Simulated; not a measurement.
**BN$_{2}$H$_{5}$S: single-point calculation**

BN$_{2}$H$_{5}$S, SMILES NN.B=S, computed with B3LYP/6-31G*, RKS, dispersion D3(BJ).

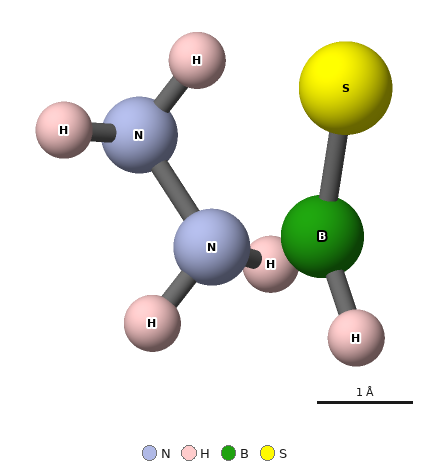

Figure 1. The structure as given in the input (ball-and-stick view, seen at a tilt). Bond lengths as drawn: B–H 1.17 Å, B–S 1.67 Å, H–N 1.02 to 1.03 Å and N–N 1.44 Å.

Key numbers

- outcome: converged
- total energy: −535.544466 hartree
- SCF energy: −535.532876 hartree
- dispersion energy: −0.011589 hartree
- basis functions: 74
- SCF solution under orbital rotations: stable
- hardware: 1 thread of Intel Xeon @ 2.50GHz (Skylake/Cascade Lake), 189 GiB of memory available, shared host
- wall time: 4.2 s
- peak memory: 0.14 GiB

The input
```yaml
crystal:
  periodic: [false, false, false]
  atoms:
    - {symbol: N, position_ang: [0.438050, -0.462230, -0.220570]}
    - {symbol: "N", position_ang: [0.887520, 0.848590, -0.622420]}
    - {symbol: H, position_ang: [0.352340, -1.063870, -1.041330]}
    - {symbol: H, position_ang: [1.174790, -0.856680, 0.372160]}
    - {symbol: H, position_ang: [0.312050, 1.152890, -1.406670]}
    - {symbol: H, position_ang: [0.608040, 1.466070, 0.157130]}
    - {symbol: B, position_ang: [-1.173950, -0.545270, 0.845050]}
    - {symbol: S, position_ang: [-1.623490, 0.932510, 1.467200]}
    - {symbol: H, position_ang: [-1.571880, -1.643540, 0.886130]}
basis:
  gaussian:
    orbitals: "6-31G*"
hamiltonian:
  xc: {name: B3LYP}
  dispersion: d3bj
```

Launch command:
```bash
dft run job.yaml --threads 1 --pin off --max-ram 2610MiB --events-out events.jsonl --progress --plain --runs-dir runs
```

What the program printed
```
Functional definition: B3LYP
  name "B3LYP"
  parameter a0 = 0.2
  parameter ax = 0.72
  parameter ac = 0.81
  exchange = (1 - a0 - ax)*slater_x + ax*b88_x + a0*exact_x
  correlation = (1 - ac)*vwn_rpa_c + ac*lyp_c
746 factors; integrals over basis functions are off by at most 8.4e-4 eV
mean field evaluation 1: about -14568.0646 eV, gradient 4.4e1 eV
mean field evaluation 2: about -14566.2490 eV, gradient 5.4e1 eV
mean field evaluation 4: about -14572.3639 eV, gradient 2.1e0 eV
mean field evaluation 8: about -14572.5915 eV, gradient 2.8e-1 eV
mean field evaluation 16: about -14572.5917 eV, gradient 2.6e-5 eV
mean field -14572.59172277 eV, -535.5328681544 hartree, gradient 2.6e-5 eV, S^2 0.000000; 0 other end points of the search recorded, 0 dependent functions left out
reference -14572.59194804 eV, -535.5328764330 hartree; 20, 20 occupied and 54, 54 virtual orbitals, 746 factors
Total energy: -14572.90730414 eV, -535.5444655557 hartree
```
